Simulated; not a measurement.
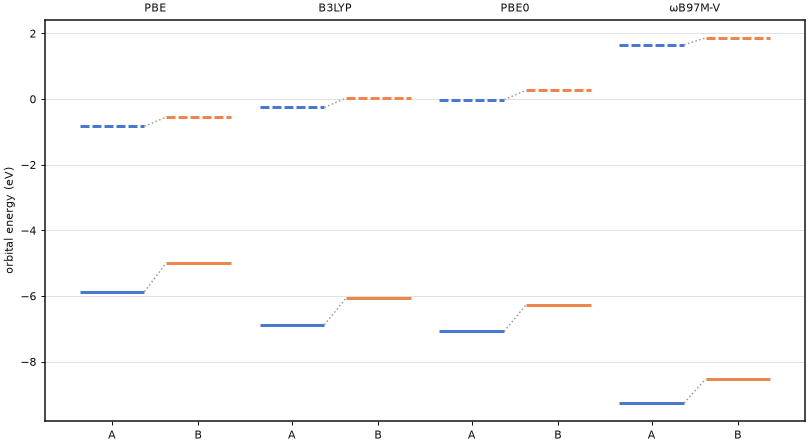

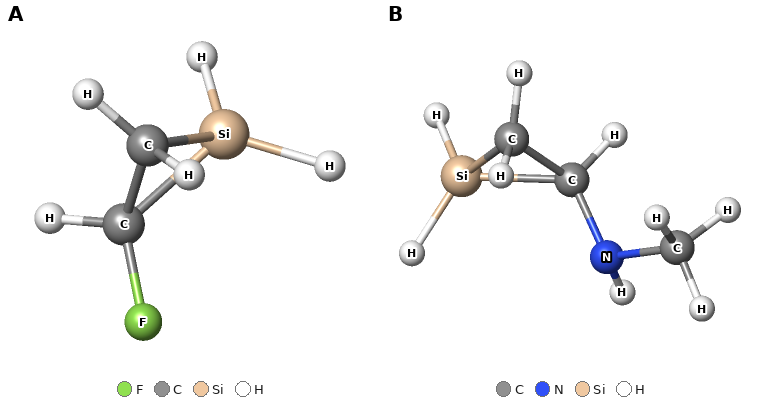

One change: A, C₂H₅FSi (SMILES F[C@H]1C[SiH2]1), becomes B, C₃H₉NSi (SMILES CN[C@@H]1C[SiH2]1). F on C is replaced by CH₄N (bound through N). HOMO (solid) and LUMO (dashed) computed in def2-TZVPP at PBE0-D4/def2-TZVP geometries, both minima by their frequencies, gas phase. Empty levels above zero depend strongly on the basis.

Q: What does the change do to HOMO and LUMO?

A: PBE: the HOMO rises by 0.87 eV, the LUMO rises by 0.28 eV, and the separation goes from 5.04 to 4.45 eV. B3LYP: the HOMO rises by 0.81 eV, the LUMO rises by 0.28 eV, and the separation goes from 6.62 to 6.09 eV. PBE0: the HOMO rises by 0.80 eV, the LUMO rises by 0.28 eV, and the separation goes from 7.06 to 6.53 eV. ωB97M-V: the HOMO rises by 0.74 eV, the LUMO rises by 0.21 eV, and the separation goes from 10.91 to 10.39 eV.

Q: Do the functionals agree on the effect?

A: They agree on the direction for both levels; the HOMO shift lies between 0.74 and 0.87 eV and the LUMO shift between 0.21 and 0.28 eV, while the separations themselves differ by up to 5.9 eV between functionals.

Known limits of this run: one conformer of each flexible molecule.
